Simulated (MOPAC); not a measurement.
# C3H5 (cyclopropyl) at PM6-D3H4(6 orbitals) (COSMO ε = 40, active occupied 4, ci CISDT, root 1, solvent radius 0.5 angstrom)

What is the energy difference between two shapes of C3H5 (cyclopropyl) at PM6-D3H4(6 orbitals) (COSMO ε = 40, active occupied 4, ci CISDT, root 1, solvent radius 0.5 angstrom)? 

The calculation is run with MOPAC 23.2.5.

6 further runs of the same task are left out: 6 set aside as unsound or not needed.

### 1 The system as given

C3H5 has 8 atoms, charge 0, and is taken as a doublet. SMILES: `[CH]1CC1`. The shape is that of a PBE0-D4/def2-TZVP optimisation.

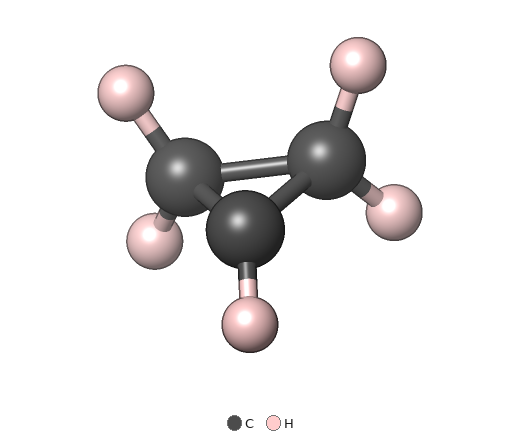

Viewed from a chosen angle; carbon dark grey, hydrogen pink.

### 2 The vertical excitations at PM6-D3H4(6 orbitals) (COSMO ε = 40, active occupied 4, ci CISDT, root 1, solvent radius 0.5 angstrom)

Input file run.mop:

```
PM6-D3H4 NSPA=42 MECI CISDT CHARGE=0 C.I.=(6,4) DOUBLET ++
EPS=40 RHF RSOLV=0.5 MMOK 1SCF AUX(PRECISION=9) THREADS=1
job C3H5

C     0.000000  0    0.000000  0    0.000000  0   0   0   0
C     1.458862  1    0.000000  0    0.000000  0   1   0   0
C     1.458916  1   62.917240  1    0.000000  0   1   2   0
H     1.079262  1  132.736320  1 -124.421510  1   1   2   3
H     1.086871  1  119.162540  1  -16.389510  1   2   1   4
H     1.086570  1  113.756230  1 -148.237300  1   2   5   1
H     1.086570  1  118.890650  1 -130.222610  1   3   1   4
H     1.086812  1  113.764510  1 -148.328730  1   3   7   1
```

Command:

```
$ mopac run.mop
```

run.out:

```text
MOPAC v23.2.5
PM6-D3H4 CALCULATION RESULTS

 *  PM6-D3H4   - CORRECT DISPERSION AND HYDROGEN BOND TERMS USING THE D3H4 METHOD
 *  MMOK       - APPLY MM CORRECTION TO CONH BARRIER
 *  CISDT      - C.I. USES 1, 2 AND 3 ELECTRON EXCITATIONS
 *  DOUBLET    - SPIN STATE DEFINED AS A DOUBLET
 *  RHF        - RESTRICTED HARTREE-FOCK CALCULATION
 *
 *
 *
 *                 CHARGE ON SYSTEM = 0
 *
 *
 *
 *  C.I.=(N,M) - 4 DOUBLY FILLED LEVELS USED IN A C.I. INVOLVING 6 M.O.'S
 *  EPS=40     - USE COSMO IMPLICIT SOLVATION MODEL
 *  RSOLV=  0.500
 *  NSPA=   42
 *  1SCF       - DO 1 SCF AND THEN STOP
 *  THREADS=1  - MULTI-THREADING NOT USED
 *  AUX        - OUTPUT AUXILIARY INFORMATION
 *  MECI       - M.E.C.I. WORKING TO BE PRINTED
PM6-D3H4 NSPA=42 MECI CISDT CHARGE=0 C.I.=(6,4) DOUBLET EPS=40 RHF RSOLV=0.5 MMOK 1SCF AUX(PRECISION=9) THREADS=1
 job C3H5

  ATOM    CHEMICAL      BOND LENGTH      BOND ANGLE     TWIST ANGLE
 NUMBER    SYMBOL       (ANGSTROMS)      (DEGREES)       (DEGREES)
   (I)                     NA:I           NB:NA:I       NC:NB:NA:I       NA    NB    NC
     1       C          0.00000000       0.0000000       0.0000000        0     0     0
     2       C          1.45886200  *    0.0000000       0.0000000        1     0     0
     3       C          1.45891600  *   62.9172400  *    0.0000000        1     2     0
     4       H          1.07926200  *  132.7363200  * -124.4215100  *     1     2     3
     5       H          1.08687100  *  119.1625400  *  -16.3895100  *     2     1     4
     6       H          1.08657000  *  113.7562300  * -148.2373000  *     2     5     1
     7       H          1.08657000  *  118.8906500  * -130.2226100  *     3     1     4
     8       H          1.08681200  *  113.7645100  * -148.3287300  *     3     7     1

          CARTESIAN COORDINATES

    NO.       ATOM           X           Y           Z

     1         C          0.0000      0.0000      0.0000
     2         C          1.4589      0.0000      0.0000
     3         C          0.6642      1.2989      0.0000
     4         H         -0.7324     -0.4481      0.6539
     5         H          1.9885     -0.2938      0.9025
     6         H          1.9839     -0.2519     -0.9173
     7         H          0.6789      1.8810     -0.9174
     8         H          0.6438      1.9042      0.9025

           Empirical Formula: C3 H5  =     8 atoms

      MOLECULAR POINT GROUP   :   Cs

 DOUBLET STATE CALCULATION

      THERE ARE    8 DOUBLY FILLED LEVELS

      RHF CALCULATION, NO. OF DOUBLY OCCUPIED LEVELS = 8

                       NO. OF SINGLY OCCUPIED LEVELS =    1

 -------------------------------------------------------------------------------
 PM6-D3H4 NSPA=42 MECI CISDT CHARGE=0 C.I.=(6,4) DOUBLET EPS=40 RHF RSOLV=0.5 MMOK 1SCF AUX(PRECISION=9) THREADS=1
 job C3H5

     1SCF WAS SPECIFIED, SO BFGS WAS NOT USED
     SCF FIELD WAS ACHIEVED

                              PM6-D3H4 CALCULATION

          FINAL HEAT OF FORMATION =         55.45123 KCAL/MOL =     232.00794 KJ/MOL
          VAN DER WAALS AREA      =         88.68 SQUARE ANGSTROMS

          DIELECTRIC ENERGY       =         -0.07761 EV
          COSMO AREA              =         88.68 SQUARE ANGSTROMS
          COSMO VOLUME            =         70.08 CUBIC ANGSTROMS

          IONIZATION POTENTIAL    =          8.598012 EV          STATE:   1 DOUBLET A'
          HOMO (SOMO) LUMO (EV)   =      -11.672 ( -4.650)  2.629
          NO. OF FILLED LEVELS    =          8
          AND NO. OF OPEN LEVELS  =          1
          MOLECULAR WEIGHT        =         41.0725         POINT GROUP:  Cs

          MOLECULAR DIMENSIONS (Angstroms)

            Atom       Atom       Distance
            H     6    H     4     3.14417
            H     7    H     5     3.12239
            H     4    H     8     2.26252

          SCF CALCULATIONS        =          2

          WALL-CLOCK TIME         =      0.020 SECONDS
          COMPUTATION TIME        =      0.018 SECONDS

  ATOM    CHEMICAL      BOND LENGTH      BOND ANGLE     TWIST ANGLE
 NUMBER    SYMBOL       (ANGSTROMS)      (DEGREES)       (DEGREES)
   (I)                     NA:I           NB:NA:I       NC:NB:NA:I       NA    NB    NC
     1       C          0.00000000       0.0000000       0.0000000        0     0     0
     2       C          1.45886200  *    0.0000000       0.0000000        1     0     0
     3       C          1.45891600  *   62.9172400  *    0.0000000        1     2     0
     4       H          1.07926200  *  132.7363200  * -124.4215100  *     1     2     3
     5       H          1.08687100  *  119.1625400  *  -16.3895100  *     2     1     4
     6       H          1.08657000  *  113.7562300  * -148.2373000  *     2     5     1
     7       H          1.08657000  *  118.8906500  * -130.2226100  *     3     1     4
     8       H          1.08681200  *  113.7645100  * -148.3287300  *     3     7     1

                             CARTESIAN COORDINATES

   1    C        0.000000000     0.000000000     0.000000000
   2    C        1.458862000     0.000000000     0.000000000
   3    C        0.664210938     1.298945620     0.000000000
   4    H       -0.732414605    -0.448095583     0.653900344
   5    H        1.988482107    -0.293792167     0.902483948
   6    H        1.983944316    -0.251931497    -0.917307717
   7    H        0.678913415     1.881044002    -0.917376518
   8    H        0.643776414     1.904191626     0.902452229

           Empirical Formula: C3 H5  =     8 atoms

      MOLECULAR POINT GROUP   :   Cs

                  EIGENVALUES
 -30.04686 -21.31148 -19.99462 -16.51283 -15.27780 -12.70636 -11.88437 -11.67177
  -4.65017   2.62914   4.27132   4.78335   5.44163   6.03005   6.04840   6.16153
   6.38838

              NET ATOMIC CHARGES AND DIPOLE CONTRIBUTIONS

  ATOM NO.   TYPE          CHARGE      No. of ELECS.   s-Pop       p-Pop
    1          C          -0.179487        4.1795     1.16963     3.00986
    2          C          -0.343493        4.3435     1.08086     3.26263
    3          C          -0.343475        4.3435     1.08086     3.26262
    4          H           0.171927        0.8281     0.82807
    5          H           0.173807        0.8262     0.82619
    6          H           0.173481        0.8265     0.82652
    7          H           0.173432        0.8266     0.82657
    8          H           0.173807        0.8262     0.82619
 DIPOLE           X         Y         Z       TOTAL
 POINT-CHG.     0.309     0.188     0.518     0.632
 HYBRID         0.212     0.130     0.280     0.375
 SUM            0.521     0.318     0.798     1.005

          ATOMIC ORBITAL ELECTRON POPULATIONS

     Atom    s        px        py        pz
    1  C   1.16963   0.98434   1.01628   1.00924
    2  C   1.08086   1.03005   1.07558   1.15701
    3  C   1.08086   1.12137   0.98427   1.15697
    4  H   0.82807
    5  H   0.82619
    6  H   0.82652
    7  H   0.82657
    8  H   0.82619

          MULTI-ELECTRON CONFIGURATION INTERACTION CALCULATION

          COMPONENT OF SPIN  =  0.5

           NO OF CONFIGURATIONS CONSIDERED = 90

 CONFIGURATIONS CONSIDERED IN C.I.
 M.O. NUMBER :         5   6   7   8   9  10
          ENERGY

              1        1   1   1   1   1   0
         -2.5076       1   1   1   1   0   0

              2        1   1   1   1   1   0
          2.0208       1   1   1   0   1   0

              3        1   1   1   1   1   0
          3.8790       1   1   1   0   0   1

              4        1   1   1   1   1   0
          1.4980       1   1   0   1   1   0

              5        1   1   1   1   1   0
          4.0890       1   1   0   1   0   1

              6        1   1   1   1   1   0
          7.9316       1   1   0   0   1   1

              7        1   1   1   1   1   0
          3.9248       1   0   1   1   1   0

              8        1   1   1   1   1   0
          5.3158       1   0   1   1   0   1

              9        1   1   1   1   1   0
         10.5508       1   0   1   0   1   1

             10        1   1   1   1   1   0
          9.7183       1   0   0   1   1   1

             11        1   1   1   1   1   0
          5.4978       0   1   1   1   1   0

             12        1   1   1   1   1   0
          7.7838       0   1   1   1   0   1

             13        1   1   1   1   1   0
         11.7917       0   1   1   0   1   1

             14        1   1   1   1   1   0
         11.5460       0   1   0   1   1   1

             15        1   1   1   1   1   0
         13.4732       0   0   1   1   1   1

             16        1   1   1   1   0   1
          2.0636       1   1   1   1   0   0

             17        1   1   1   1   0   1
          3.3241       1   1   1   0   1   0

             18        1   1   1   1   0   1
          8.3359       1   1   1   0   0   1

             19        1   1   1   1   0   1
          3.8271       1   1   0   1   1   0

             20        1   1   1   1   0   1
          9.5717       1   1   0   1   0   1

             21        1   1   1   1   0   1
         10.1464       1   1   0   0   1   1

             22        1   1   1   1   0   1
          5.3373       1   0   1   1   1   0

             23        1   1   1   1   0   1
          9.8818       1   0   1   1   0   1

             24        1   1   1   1   0   1
         11.8490       1   0   1   0   1   1

             25        1   1   1   1   0   1
         12.0422       1   0   0   1   1   1

             26        1   1   1   1   0   1
          7.9289       0   1   1   1   1   0

             27        1   1   1   1   0   1
         13.3685       0   1   1   1   0   1

             28        1   1   1   1   0   1
         14.1086       0   1   1   0   1   1

             29        1   1   1   1   0   1
         14.8886       0   1   0   1   1   1

             30        1   1   1   1   0   1
         15.8993       0   0   1   1   1   1

             31        1   1   1   0   1   1
          3.8147       1   1   1   1   0   0

             32        1   1   1   0   1   1
          8.6630       1   1   1   0   1   0

             33        1   1   1   0   1   1
         10.4070       1   1   1   0   0   1

             34        1   1   1   0   1   1
          7.7350       1   1   0   1   1   0

             35        1   1   1   0   1   1
         10.2117       1   1   0   1   0   1

             36        1   1   1   0   1   1
         14.3743       1   1   0   0   1   1

             37        1   1   1   0   1   1
         10.5773       1   0   1   1   1   0

             38        1   1   1   0   1   1
         11.8541       1   0   1   1   0   1

             39        1   1   1   0   1   1
         17.4090       1   0   1   0   1   1

             40        1   1   1   0   1   1
         16.1712       1   0   0   1   1   1

             41        1   1   1   0   1   1
         12.0790       0   1   1   1   1   0

             42        1   1   1   0   1   1
         14.2507       0   1   1   1   0   1

             43        1   1   1   0   1   1
         18.5786       0   1   1   0   1   1

             44        1   1   1   0   1   1
         17.9276       0   1   0   1   1   1

             45        1   1   1   0   1   1
         20.2704       0   0   1   1   1   1

             46        1   1   0   1   1   1
          4.1620       1   1   1   1   0   0

             47        1   1   0   1   1   1
          7.5793       1   1   1   0   1   0

             48        1   1   0   1   1   1
         10.3490       1   1   1   0   0   1

             49        1   1   0   1   1   1
          7.9661       1   1   0   1   1   0

             50        1   1   0   1   1   1
         11.4685       1   1   0   1   0   1

             51        1   1   0   1   1   1
         14.2001       1   1   0   0   1   1

             52        1   1   0   1   1   1
          9.7346       1   0   1   1   1   0

             53        1   1   0   1   1   1
         12.0371       1   0   1   1   0   1

             54        1   1   0   1   1   1
         16.1610       1   0   1   0   1   1

             55        1   1   0   1   1   1
         16.2380       1   0   0   1   1   1

             56        1   1   0   1   1   1
         11.6832       0   1   1   1   1   0

             57        1   1   0   1   1   1
         14.8807       0   1   1   1   0   1

             58        1   1   0   1   1   1
         17.7776       0   1   1   0   1   1

             59        1   1   0   1   1   1
         18.4414       0   1   0   1   1   1

             60        1   1   0   1   1   1
         19.7104       0   0   1   1   1   1

             61        1   0   1   1   1   1
          5.2813       1   1   1   1   0   0

             62        1   0   1   1   1   1
         10.0307       1   1   1   0   1   0

             63        1   0   1   1   1   1
         11.8838       1   1   1   0   0   1

             64        1   0   1   1   1   1
          9.3437       1   1   0   1   1   0

             65        1   0   1   1   1   1
         11.9295       1   1   0   1   0   1

             66        1   0   1   1   1   1
         15.9932       1   1   0   0   1   1

             67        1   0   1   1   1   1
         13.2484       1   0   1   1   1   0

             68        1   0   1   1   1   1
         14.6343       1   0   1   1   0   1

             69        1   0   1   1   1   1
         20.0904       1   0   1   0   1   1

             70        1   0   1   1   1   1
         19.0936       1   0   0   1   1   1

             71        1   0   1   1   1   1
         14.0126       0   1   1   1   1   0

             72        1   0   1   1   1   1
         16.2935       0   1   1   1   0   1

             73        1   0   1   1   1   1
         20.5225       0   1   1   0   1   1

             74        1   0   1   1   1   1
         20.1125       0   1   0   1   1   1

             75        1   0   1   1   1   1
         23.5177       0   0   1   1   1   1

             76        0   1   1   1   1   1
          7.8562       1   1   1   1   0   0

             77        0   1   1   1   1   1
         11.5156       1   1   1   0   1   0

             78        0   1   1   1   1   1
         14.3874       1   1   1   0   0   1

             79        0   1   1   1   1   1
         11.2756       1   1   0   1   1   0

             80        0   1   1   1   1   1
         14.8801       1   1   0   1   0   1

             81        0   1   1   1   1   1
         17.8538       1   1   0   0   1   1

             82        0   1   1   1   1   1
         13.9959       1   0   1   1   1   0

             83        0   1   1   1   1   1
         16.4005       1   0   1   1   0   1

             84        0   1   1   1   1   1
         20.7665       1   0   1   0   1   1

             85        0   1   1   1   1   1
         20.2167       1   0   0   1   1   1

             86        0   1   1   1   1   1
         16.0944       0   1   1   1   1   0

             87        0   1   1   1   1   1
         19.3939       0   1   1   1   0   1

             88        0   1   1   1   1   1
         22.5329       0   1   1   0   1   1

             89        0   1   1   1   1   1
         22.5699       0   1   0   1   1   1

             90        0   1   1   1   1   1
         24.7907       0   0   1   1   1   1

  STATE       ENERGY (EV)        Q.N.  SPIN   SYMMETRY              POLARIZATION
         ABSOLUTE     RELATIVE                                X           Y           Z

    1+   -2.604082    0.000000     1+  DOUBLET     A'
    2     1.302261    3.906342     1   DOUBLET     A"        0.0004      0.0012      0.0000
    3     1.669030    4.273111     2   DOUBLET     A'        0.0082      0.0031      0.0000
    4     1.857423    4.461505     2   DOUBLET     A"        0.0060      0.0160      0.0000
    5     2.941567    5.545649     1   QUARTET     A"
    6     3.309107    5.913189     1   QUARTET     A'
    7     3.461912    6.065994     3   DOUBLET     A"        0.0012      0.0033      0.0000
    8     3.480290    6.084371     4   DOUBLET     A"        0.0008      0.0020      0.0000
    9     4.013022    6.617103     3   DOUBLET     A'        0.0100      0.0038      0.0000
   10     4.492060    7.096142     4   DOUBLET     A'        0.2329      0.0893      0.0000
   11     4.529723    7.133804     5   DOUBLET     A"        0.1962      0.5185      0.0000
   12     4.874979    7.479061     2   QUARTET     A'
   13     5.221127    7.825209     5   DOUBLET     A'        0.0494      0.0185      0.0003
   14     5.288736    7.892817     6   DOUBLET     A'        0.0171      0.0064      0.0010
   15     5.450041    8.054123     7   DOUBLET     A'        0.0255      0.0095      0.0002
   16     6.593379    9.197460     3   QUARTET     A'
   17     7.317753    9.921835     2   QUARTET     A"
   18     7.590767   10.194848     6   DOUBLET     A"        0.0003      0.0008      0.0000
   19     7.806668   10.410749     7   DOUBLET     A"        0.0019      0.0050      0.0000
   20     8.023205   10.627287     8   DOUBLET     A'        0.0001      0.0000      0.0000
   21     8.052414   10.656495     8   DOUBLET     A"
   22     8.189715   10.793797     9   DOUBLET     A'        0.0003      0.0001      0.0000
   23     8.619135   11.223216    10   DOUBLET     A'        0.0024      0.0009      0.0000
   24     8.583021   11.187103     9   DOUBLET     A"        0.0001      0.0002      0.0000
   25     8.759070   11.363152     3   QUARTET     A"
   26     9.144613   11.748695    10   DOUBLET     A"        0.0002      0.0006      0.0000
   27     9.284437   11.888519     4   QUARTET     A'
[... 50 lines of this table left out ...]
   78    18.705546   21.309628    31   DOUBLET     A"
   79    19.174521   21.778603    10   QUARTET     A'
   80    19.475158   22.079239    30   DOUBLET     A'
   81    19.422700   22.026781    10   QUARTET     A"
   82    19.391710   21.995791    31   DOUBLET     A'
   83    19.937146   22.541227    32   DOUBLET     A'
   84    20.373548   22.977630    32   DOUBLET     A"
   85    20.794038   23.398120    33   DOUBLET     A'
   86    21.295720   23.899802    33   DOUBLET     A"
   87    22.781355   25.385437    34   DOUBLET     A"
   88    22.738247   25.342329    34   DOUBLET     A'
   89    23.206908   25.810990    35   DOUBLET     A'
   90    24.653392   27.257474    35   DOUBLET     A"

           'RELATIVE ENERGY' Is relative to the lowest state calculated.
           This may or may not be the ground state.
           The "+" symbol indicates the root used.

 *                    *
 * JOB ENDED NORMALLY *
 *                    *

 TOTAL JOB TIME:             0.04 SECONDS

 == MOPAC DONE ==
```

Run time: 0.06 s. Hardware: 1 thread of Intel Xeon 6975P-C (Granite Rapids), shared host.

The roots found:

```
excited state  energy (eV)    label
            1        3.906  doublet
            2        4.273  doublet
            3        4.462  doublet
            4        5.546  quartet
            5        5.913  quartet
            6        6.066  doublet
            7        6.084  doublet
            8        6.617  doublet
            9        7.096  doublet
           10        7.134  doublet
           11        7.479  quartet
           12        7.825  doublet
           13        7.893  doublet
           14        8.054  doublet
           15        9.197  quartet
           16        9.922  quartet
           17       10.195  doublet
           18       10.411  doublet
           19       10.627  doublet
           20       10.656  doublet
```

(Continued in part 2 of 2.)
